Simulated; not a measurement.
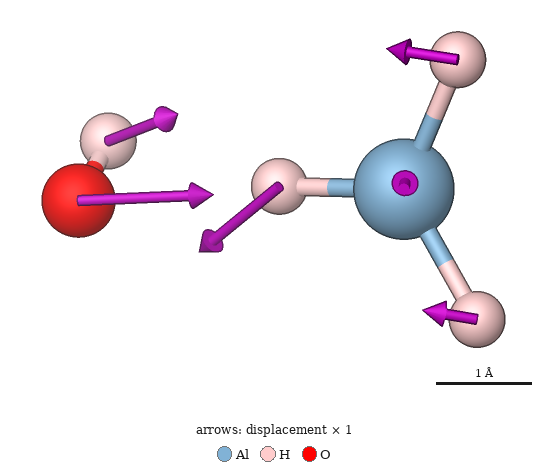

This is a relaxation of AlH$_{4}$O (multiplicity 2). The starting structure is drawn; purple arrows show the displacements, at their true length. The two geometries are superimposed by the best rigid fit.

A ball-and-stick model, seen at a tilt.

The run was meant to prepare an end point of a later path (reaction) calculation, from a guessed geometry; whether the relaxed structure still is that end point isn't judged here.

Level of theory: UKS r2SCAN/cc-pVDZ.

Input
```yaml
crystal:
  periodic: [false, false, false]
  atoms:
    - { symbol: Al, position_ang: [-0.000728, -0.016682, -0.102888] }
    - { symbol: H, position_ang: [-0.036099, -0.260693, 1.449606] }
    - { symbol: H, position_ang: [1.393123, 0.085328, -0.862547] }
    - { symbol: H, position_ang: [-1.372114, 0.078396, -0.905495] }
    - { symbol: O, position_ang: [0.003521, 0.074404, 3.631763] }
    - { symbol: H, position_ang: [-0.502103, -0.761853, 3.616662] }
magnetization:
  spin_polarized: true
  initial_magnetization: 1
basis:
  gaussian: { orbitals: cc-pVDZ }
hamiltonian:
  xc: r2scan
relax:
  f_tol: 0.03
  max_steps: 50
```

Command:
```bash
dft run input.yaml --threads 1 --pin off --max-ram 2048MiB --backend cpu --events-out ev --progress --plain --runs-dir out
```

Q: Describe the change and its energy.

A: O5 moves most after the best rigid fit: 1.52 Å. By element the largest moves are O 1.52 Å, H 1.39 Å, Al 0.48 Å. Near-neighbour distances that change, for instance: Al1–O5 3.736 → 2.090 Å, H2–O5 2.208 → 0.971 Å, Al1–H2 1.572 → 2.638 Å, Al1–H3 1.591 → 1.611 Å. New bonds form, among them: Al1–O5 (3.74 → 2.09 Å), H2–O5 (2.21 → 0.97 Å). Bonds break, among them: Al1–H2 (1.57 → 2.64 Å). The energy falls by 2.409 eV in 18 geometry steps. Largest force component: 0.47 eV/Å at the start, 0.028 eV/Å at the end. The run took 84 s on 1 thread of Arm Neoverse V1, on a shared host, peak memory 0.15 GiB.

Limits of the set-up: the start holds two separate molecules, 2.2 Å apart at their closest, whose relative position is a soft coordinate and is computed without a dispersion correction.
